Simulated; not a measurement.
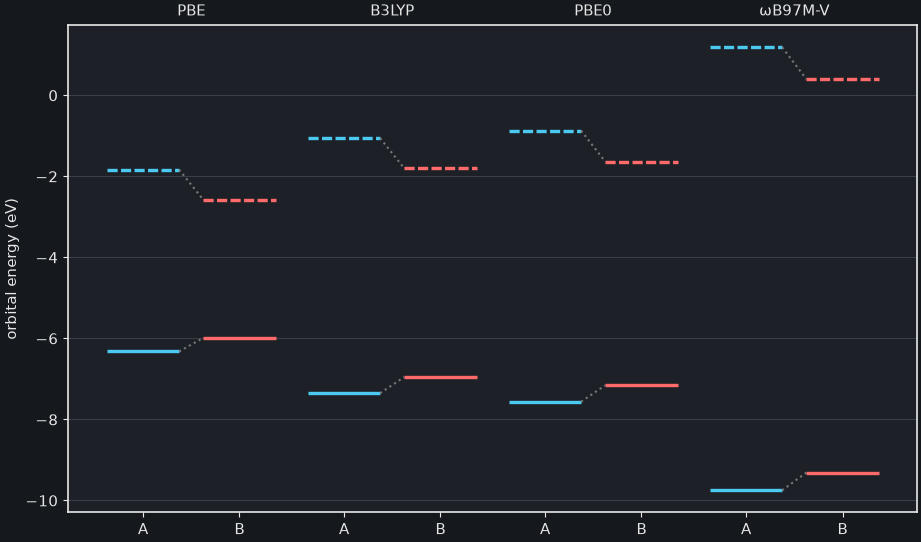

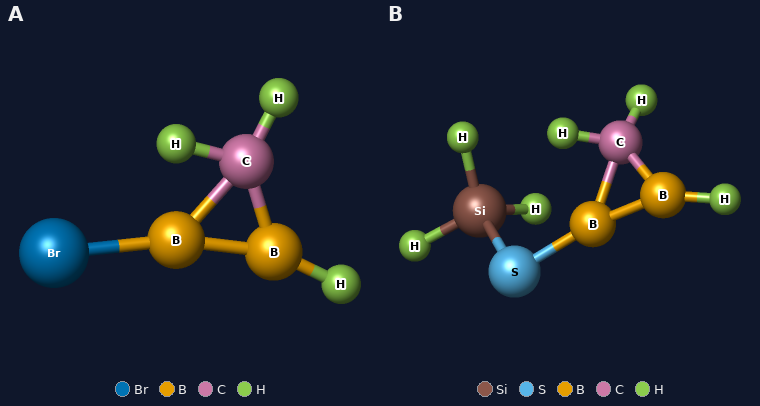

One change: A, CH₃B₂Br (SMILES BrB1BC1), becomes B, CH₆B₂SSi (SMILES [SiH3]SB1BC1). Br on B is replaced by SiH₃S (bound through S). HOMO (solid) and LUMO (dashed) computed in def2-TZVPP at PBE0-D4/def2-TZVP geometries, both minima by their frequencies, gas phase. Empty levels above zero depend strongly on the basis.

Question: What does the change do to HOMO and LUMO?

Answer: PBE: the HOMO rises by 0.33 eV, the LUMO falls by 0.74 eV, and the separation goes from 4.48 to 3.41 eV. B3LYP: the HOMO rises by 0.40 eV, the LUMO falls by 0.74 eV, and the separation goes from 6.29 to 5.15 eV. PBE0: the HOMO rises by 0.40 eV, the LUMO falls by 0.77 eV, and the separation goes from 6.69 to 5.52 eV. ωB97M-V: the HOMO rises by 0.44 eV, the LUMO falls by 0.78 eV, and the separation goes from 10.93 to 9.71 eV.

Question: Do the functionals agree on the effect?

Answer: They agree on the direction for both levels; the HOMO shift lies between 0.33 and 0.44 eV and the LUMO shift between −0.78 and −0.74 eV, while the separations themselves differ by up to 6.4 eV between functionals.

Note: one conformer of each flexible molecule.
